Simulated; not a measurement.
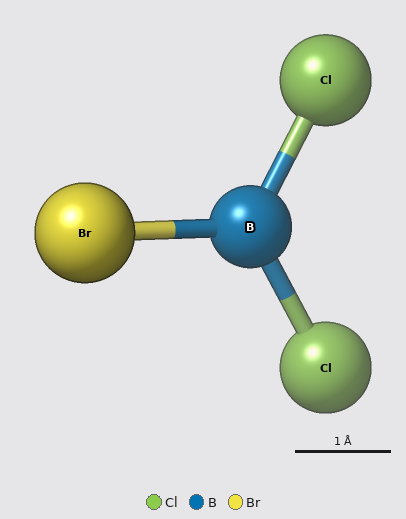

*The structure (ball-and-stick view, seen at a tilt).*

**BBrCl$_{2}$: frequency calculation**

BBrCl$_{2}$, SMILES ClB(Cl)Br, computed with B3LYP/6-31G*, RKS.

The geometry was optimised with B3LYP/6-31G*. Figures and captions count atoms from 1; the log counts them from 0 in places.

**Input**
```yaml
basis:
  gaussian:
    orbitals: "6-31G*"
crystal:
  periodic: [false, false, false]
  atoms:
    - symbol: Cl
      position_ang: [0.587332, 0.672086, 1.525136]
    - symbol: B
      position_ang: [0.038012, -0.038876, 0.022933]
    - symbol: Cl
      position_ang: [0.448264, -1.694837, -0.368630]
    - symbol: Br
      position_ang: [-1.018108, 1.001428, -1.199738]
hamiltonian:
  xc: {name: B3LYP}
phonons:
  temperatures:
    t_min: 298.15
    t_max: 298.15
    t_step: 1
```

Launched with:
```bash
dft run molecule.yaml --threads 1 --pin off --max-ram 3480MiB --events-out events.jsonl --progress --plain --runs-dir runs
```

**Output**
```
Functional definition: B3LYP
  name "B3LYP"
  parameter a0 = 0.2
  parameter ax = 0.72
  parameter ac = 0.81
  exchange = (1 - a0 - ax)*slater_x + ax*b88_x + a0*exact_x
  correlation = (1 - ac)*vwn_rpa_c + ac*lyp_c
894 factors; integrals over basis functions are off by at most 1.6e-4 eV
mean field evaluation 1: about -95763.0782 eV, gradient 1.1e1 eV
mean field evaluation 2: about -95763.0117 eV, gradient 1.3e1 eV
mean field evaluation 4: about -95763.4276 eV, gradient 5.9e-1 eV
mean field evaluation 8: about -95763.4418 eV, gradient 2.0e-2 eV
mean field -95763.44175167 eV, -3519.2415735818 hartree, gradient 7.5e-6 eV, S^2 0.000000; 0 other end points of the search recorded, 0 dependent functions left out
the calculation of the forces begins
reference -95763.44195514 eV, -3519.2415810590 hartree; 37, 37 occupied and 51, 51 virtual orbitals, 894 factors
these checks for a lower state are left out or cut short: stability, starts, cluster_reference, orbital_swaps, neighbouring_geometries, increment
894 factors; integrals over basis functions are off by at most 1.7e-4 eV
mean field evaluation 16: about -95763.4290 eV, gradient 1.0e-1 eV
mean field -95763.44173996 eV, -3519.2415731513 hartree, gradient 1.5e-6 eV, S^2 0.000000; 0 other end points of the search recorded, 0 dependent functions left out
the calculation of the forces begins
reference -95763.44194344 eV, -3519.2415806292 hartree; 37, 37 occupied and 51, 51 virtual orbitals, 894 factors
these checks for a lower state are left out or cut short: stability, starts, cluster_reference, orbital_swaps, neighbouring_geometries, increment
894 factors; integrals over basis functions are off by at most 1.6e-4 eV
mean field -95763.44174165 eV, -3519.2415732134 hartree, gradient 1.2e-6 eV, S^2 0.000000; 0 other end points of the search recorded, 0 dependent functions left out
the calculation of the forces begins
reference -95763.44194510 eV, -3519.2415806901 hartree; 37, 37 occupied and 51, 51 virtual orbitals, 894 factors
these checks for a lower state are left out or cut short: stability, starts, cluster_reference, orbital_swaps, neighbouring_geometries, increment
894 factors; integrals over basis functions are off by at most 1.7e-4 eV
mean field evaluation 32: about -95763.4417 eV, gradient 1.9e-6 eV
mean field -95763.44173156 eV, -3519.2415728426 hartree, gradient 1.9e-6 eV, S^2 0.000000; 0 other end points of the search recorded, 0 dependent functions left out
the calculation of the forces begins
reference -95763.44193503 eV, -3519.2415803201 hartree; 37, 37 occupied and 51, 51 virtual orbitals, 894 factors
these checks for a lower state are left out or cut short: stability, starts, cluster_reference, orbital_swaps, neighbouring_geometries, increment
894 factors; integrals over basis functions are off by at most 1.6e-4 eV
mean field -95763.44173205 eV, -3519.2415728606 hartree, gradient 1.3e-6 eV, S^2 0.000000; 0 other end points of the search recorded, 0 dependent functions left out
the calculation of the forces begins
reference -95763.44193551 eV, -3519.2415803377 hartree; 37, 37 occupied and 51, 51 virtual orbitals, 894 factors
these checks for a lower state are left out or cut short: stability, starts, cluster_reference, orbital_swaps, neighbouring_geometries, increment
894 factors; integrals over basis functions are off by at most 1.7e-4 eV
mean field -95763.44169636 eV, -3519.2415715490 hartree, gradient 1.1e-6 eV, S^2 0.000000; 0 other end points of the search recorded, 0 dependent functions left out
the calculation of the forces begins
reference -95763.44189986 eV, -3519.2415790276 hartree; 37, 37 occupied and 51, 51 virtual orbitals, 894 factors
these checks for a lower state are left out or cut short: stability, starts, cluster_reference, orbital_swaps, neighbouring_geometries, increment
894 factors; integrals over basis functions are off by at most 1.6e-4 eV
mean field -95763.44169781 eV, -3519.2415716023 hartree, gradient 2.2e-6 eV, S^2 0.000000; 0 other end points of the search recorded, 0 dependent functions left out
the calculation of the forces begins
reference -95763.44190124 eV, -3519.2415790783 hartree; 37, 37 occupied and 51, 51 virtual orbitals, 894 factors
these checks for a lower state are left out or cut short: stability, starts, cluster_reference, orbital_swaps, neighbouring_geometries, increment
894 factors; integrals over basis functions are off by at most 1.6e-4 eV
mean field -95763.44168402 eV, -3519.2415710955 hartree, gradient 9.0e-7 eV, S^2 0.000000; 0 other end points of the search recorded, 0 dependent functions left out
the calculation of the forces begins
reference -95763.44188750 eV, -3519.2415785734 hartree; 37, 37 occupied and 51, 51 virtual orbitals, 894 factors
these checks for a lower state are left out or cut short: stability, starts, cluster_reference, orbital_swaps, neighbouring_geometries, increment
894 factors; integrals over basis functions are off by at most 1.7e-4 eV
mean field evaluation 64: about -95763.4417 eV, gradient 1.2e-6 eV
mean field -95763.44168870 eV, -3519.2415712677 hartree, gradient 1.2e-6 eV, S^2 0.000000; 0 other end points of the search recorded, 0 dependent functions left out
the calculation of the forces begins
reference -95763.44189216 eV, -3519.2415787445 hartree; 37, 37 occupied and 51, 51 virtual orbitals, 894 factors
these checks for a lower state are left out or cut short: stability, starts, cluster_reference, orbital_swaps, neighbouring_geometries, increment
894 factors; integrals over basis functions are off by at most 1.7e-4 eV
mean field -95763.44168485 eV, -3519.2415711262 hartree, gradient 1.5e-6 eV, S^2 0.000000; 0 other end points of the search recorded, 0 dependent functions left out
the calculation of the forces begins
reference -95763.44188831 eV, -3519.2415786032 hartree; 37, 37 occupied and 51, 51 virtual orbitals, 894 factors
these checks for a lower state are left out or cut short: stability, starts, cluster_reference, orbital_swaps, neighbouring_geometries, increment
894 factors; integrals over basis functions are off by at most 1.6e-4 eV
mean field -95763.44168131 eV, -3519.2415709961 hartree, gradient 1.4e-6 eV, S^2 0.000000; 0 other end points of the search recorded, 0 dependent functions left out
the calculation of the forces begins
reference -95763.44188479 eV, -3519.2415784736 hartree; 37, 37 occupied and 51, 51 virtual orbitals, 894 factors
these checks for a lower state are left out or cut short: stability, starts, cluster_reference, orbital_swaps, neighbouring_geometries, increment
894 factors; integrals over basis functions are off by at most 1.7e-4 eV
mean field -95763.44171220 eV, -3519.2415721311 hartree, gradient 2.2e-6 eV, S^2 0.000000; 0 other end points of the search recorded, 0 dependent functions left out
the calculation of the forces begins
reference -95763.44191570 eV, -3519.2415796097 hartree; 37, 37 occupied and 51, 51 virtual orbitals, 894 factors
these checks for a lower state are left out or cut short: stability, starts, cluster_reference, orbital_swaps, neighbouring_geometries, increment
894 factors; integrals over basis functions are off by at most 1.6e-4 eV
mean field -95763.44170970 eV, -3519.2415720394 hartree, gradient 1.0e-6 eV, S^2 0.000000; 0 other end points of the search recorded, 0 dependent functions left out
the calculation of the forces begins
reference -95763.44191313 eV, -3519.2415795154 hartree; 37, 37 occupied and 51, 51 virtual orbitals, 894 factors
these checks for a lower state are left out or cut short: stability, starts, cluster_reference, orbital_swaps, neighbouring_geometries, increment
894 factors; integrals over basis functions are off by at most 1.6e-4 eV
mean field evaluation 96: about -95763.4417 eV, gradient 8.2e-7 eV
mean field -95763.44173752 eV, -3519.2415730616 hartree, gradient 8.3e-7 eV, S^2 0.000000; 0 other end points of the search recorded, 0 dependent functions left out
the calculation of the forces begins
reference -95763.44194097 eV, -3519.2415805383 hartree; 37, 37 occupied and 51, 51 virtual orbitals, 894 factors
these checks for a lower state are left out or cut short: stability, starts, cluster_reference, orbital_swaps, neighbouring_geometries, increment
894 factors; integrals over basis functions are off by at most 1.7e-4 eV
mean field -95763.44173911 eV, -3519.2415731201 hartree, gradient 1.2e-6 eV, S^2 0.000000; 0 other end points of the search recorded, 0 dependent functions left out
the calculation of the forces begins
reference -95763.44194259 eV, -3519.2415805980 hartree; 37, 37 occupied and 51, 51 virtual orbitals, 894 factors
Total energy: -95763.44195514 eV, -3519.2415810590 hartree
Atom 0 at     0.587332     0.672086     1.525136 Å, force    -0.000332    -0.000103    -0.000361 eV/Å
Atom 1 at     0.038012    -0.038876     0.022933 Å, force     0.001091    -0.000594     0.000662 eV/Å
Atom 2 at     0.448264    -1.694837    -0.368630 Å, force    -0.000303     0.000398     0.000039 eV/Å
Atom 3 at    -1.018108     1.001428    -1.199738 Å, force    -0.000456     0.000299    -0.000340 eV/Å
Dipole moment:    -0.000595     0.000569    -0.000667 e Å
Vibrations: 211.57 224.65 406.22 432.04 873.28 955.41 cm⁻¹, zero-point energy 0.192372 eV
```

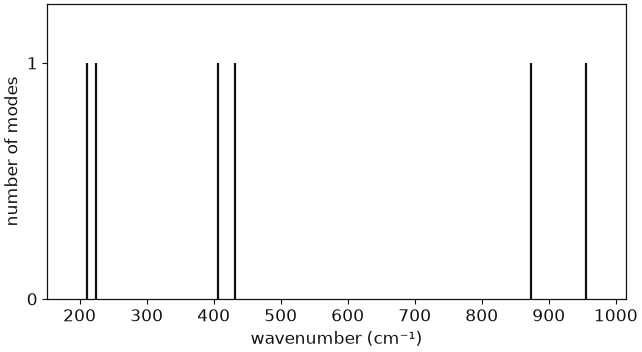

*Harmonic vibrational wavenumbers from the force constants; neighbouring modes closer than 3 cm⁻¹ are counted in one stick.*

6 modes from 212 to 955 cm⁻¹, none imaginary.

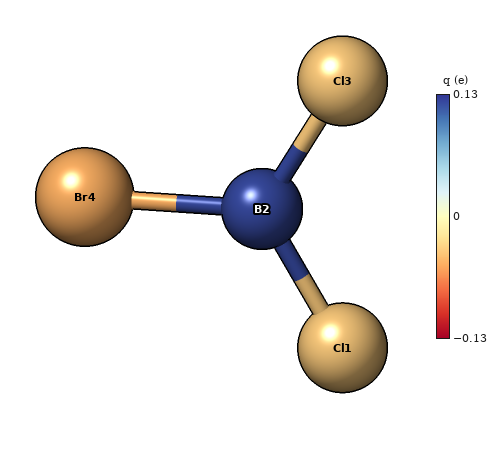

*Mulliken charges, as the colour of each atom (ball-and-stick view, seen at a tilt; atoms are numbered from 1 in the order of the input).*

By element: Cl −0.04, B +0.12 and Br −0.05 e.

**Key numbers**

```csv
quantity,value
outcome,converged
total energy,−3519.241581 hartree
basis functions,88
largest force,0.001 eV/Å
zero-point energy,0.007070 hartree
dipole moment,0.01 D
"wavenumbers, lowest and highest",212 and 955 cm⁻¹
hardware,"1 thread of Arm Neoverse V1, 24 GiB of memory available, shared host"
wall time,44 s
peak memory,0.19 GiB
```
